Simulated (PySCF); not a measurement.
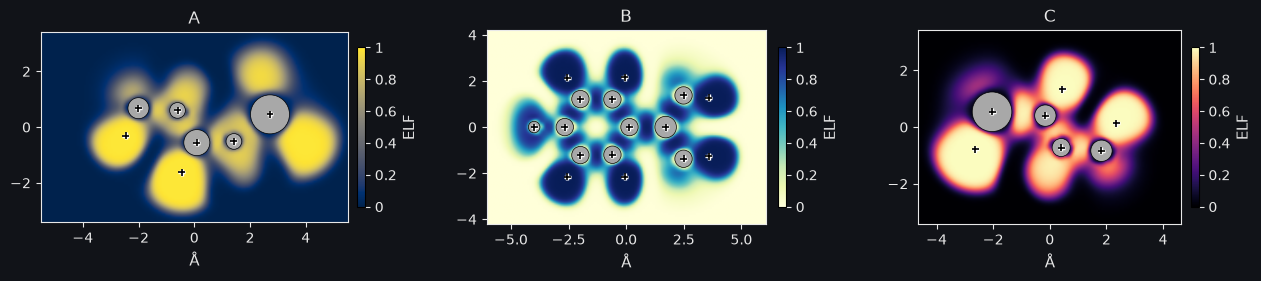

The electron localisation function of 3 systems, each on a plane through atoms (crosses mark nuclei in the plane; grey discs cover the cores).

Method: PySCF, PBE0/pcSseg-1, SCF density, gas phase, non-relativistic.

System 1: C₈H₁₀BF (SMILES CB(C)c1ccc(F)cc1), the plane of atoms C6, C7 and C9. Geometry: PBE0-D3(BJ)/def2-SVP.

```yaml
atoms:
  - { symbol: C, position_ang: [-2.3612, 1.0691, -0.2930] }
  - { symbol: B, position_ang: [-1.4178, -0.1659, -0.0232] }
  - { symbol: C, position_ang: [-2.0118, -1.5822, 0.3383] }
  - { symbol: C, position_ang: [0.1398, 0.0177, -0.1101] }
  - { symbol: C, position_ang: [1.0240, -1.0520, 0.1299] }
  - { symbol: C, position_ang: [2.4044, -0.9060, 0.0477] }
  - { symbol: C, position_ang: [2.9218, 0.3419, -0.2825] }
  - { symbol: F, position_ang: [4.2397, 0.4948, -0.3723] }
  - { symbol: C, position_ang: [2.0960, 1.4345, -0.5229] }
  - { symbol: C, position_ang: [0.7193, 1.2595, -0.4348] }
  - { symbol: H, position_ang: [-3.4321, 0.8216, -0.2895] }
  - { symbol: H, position_ang: [-2.1926, 1.8377, 0.4835] }
  - { symbol: H, position_ang: [-2.1239, 1.5639, -1.2504] }
  - { symbol: H, position_ang: [-1.5993, -1.9560, 1.2917] }
  - { symbol: H, position_ang: [-3.1084, -1.6022, 0.4085] }
  - { symbol: H, position_ang: [-1.7081, -2.3239, -0.4223] }
  - { symbol: H, position_ang: [0.6214, -2.0345, 0.3881] }
  - { symbol: H, position_ang: [3.0882, -1.7365, 0.2327] }
  - { symbol: H, position_ang: [2.5438, 2.3975, -0.7753] }
  - { symbol: H, position_ang: [0.0739, 2.1203, -0.6268] }
```

System 2: CH₇BO₂Si (SMILES COBO[SiH3]), the plane of atoms O2, B3 and H9. Geometry: GFN2-xTB.

```xyz
12

C     2.2869   -0.1222    0.5611
O     0.9003    0.0783    0.4682
B     0.0833   -0.6468   -0.3178
O    -1.2207   -0.3770   -0.3196
Si   -2.3740    0.5892    0.2770
H     2.6136   -0.9694   -0.0483
H     2.5442   -0.3077    1.6067
H     2.7980    0.7832    0.2244
H     0.4840   -1.5231   -1.0062
H    -2.1518    0.9107    1.6879
H    -2.3888    1.8101   -0.5309
H    -3.5738   -0.2259    0.0921
```

System 3: C₂H₇NSi (SMILES C/N=C/[SiH3]), the plane of atoms C1, N2 and C3. Geometry: GFN2-xTB.

```json
{"atom": "C", "x (Å)": "-2.0333", "y (Å)": "-0.0827", "z (Å)": "0.0896"}
{"atom": "N", "x (Å)": "-0.6704", "y (Å)": "0.0680", "z (Å)": "0.4881"}
{"atom": "C", "x (Å)": "0.2646", "y (Å)": "-0.0577", "z (Å)": "-0.3429"}
{"atom": "Si", "x (Å)": "2.0612", "y (Å)": "0.1454", "z (Å)": "0.1982"}
{"atom": "H", "x (Å)": "-2.5616", "y (Å)": "0.8414", "z (Å)": "0.3298"}
{"atom": "H", "x (Å)": "-2.4764", "y (Å)": "-0.8804", "z (Å)": "0.6879"}
{"atom": "H", "x (Å)": "-2.1584", "y (Å)": "-0.3115", "z (Å)": "-0.9795"}
{"atom": "H", "x (Å)": "0.0500", "y (Å)": "-0.2885", "z (Å)": "-1.4032"}
{"atom": "H", "x (Å)": "2.1190", "y (Å)": "0.4365", "z (Å)": "1.6244"}
{"atom": "H", "x (Å)": "2.7656", "y (Å)": "-1.1001", "z (Å)": "-0.1237"}
{"atom": "H", "x (Å)": "2.6450", "y (Å)": "1.2323", "z (Å)": "-0.5949"}
```

### Match each panel to its system.

Panel A is system 2, CH₇BO₂Si: the plane holds C, O, B, Si and H. B–O (1.33 Å): the ELF peaks at about 0.90 between the atoms: a polar covalent bond. Panel B is system 1, C₈H₁₀BF: the plane holds C, B, F and H. C–F (1.33 Å): the ELF peaks at about 0.85 between the atoms: a polar covalent bond. Panel C is system 3, C₂H₇NSi: the plane holds C, N, Si and H. C–N (1.26 Å): the ELF peaks at about 0.90 between the atoms: a multiple bond.

Cost: 3 timed runs behind this (PBE0/pcSseg-1 NMR shielding; inputs of 11 to 20 atoms) needed 9.3 to 46 s of wall time each, on one thread of various AMD EPYC, Arm Neoverse and Intel Xeon processors. The hosts were shared with other jobs.
